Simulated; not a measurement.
# LaP: crystal structure

LaP, cubic, space group F4̄3m (No. 216), with a = 6.546 Å. This is the relaxed structure, by PBEsol.

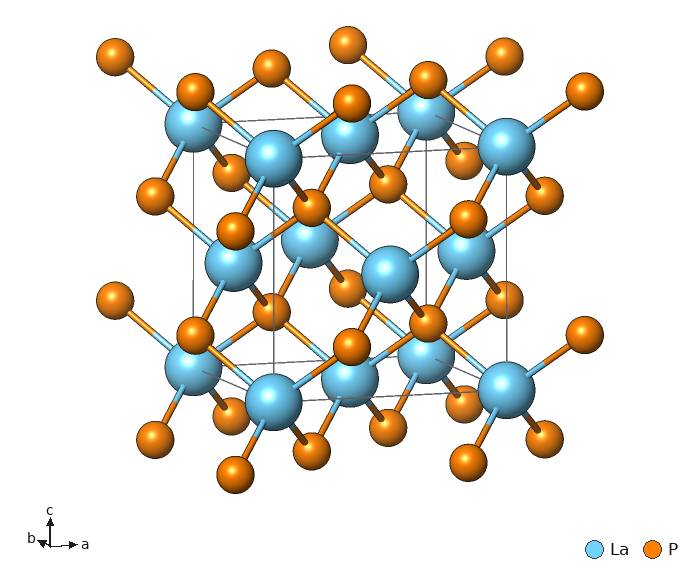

The frame is the conventional cell. Atoms beyond the cell are drawn where they complete the neighbours of those inside.

Each La has four P neighbours, 2.83 Å away, at the corners of a regular tetrahedron. The LaP₄ tetrahedra share corners with one another. Each P is bound to four La. Taken together, the bonds run through the whole crystal in three dimensions.

With 4 formula units in a cell of 280.6 Å³ the density is 4.02 g/cm³. This arrangement was built for the calculation; it isn't taken from a measured crystal.

The run (cell relaxation, PBEsol, LaP, 2 atoms, k-mesh 6×6×6, cutoff 420 eV) took 3.2 s on 4 threads of Arm Neoverse V2, shared host.
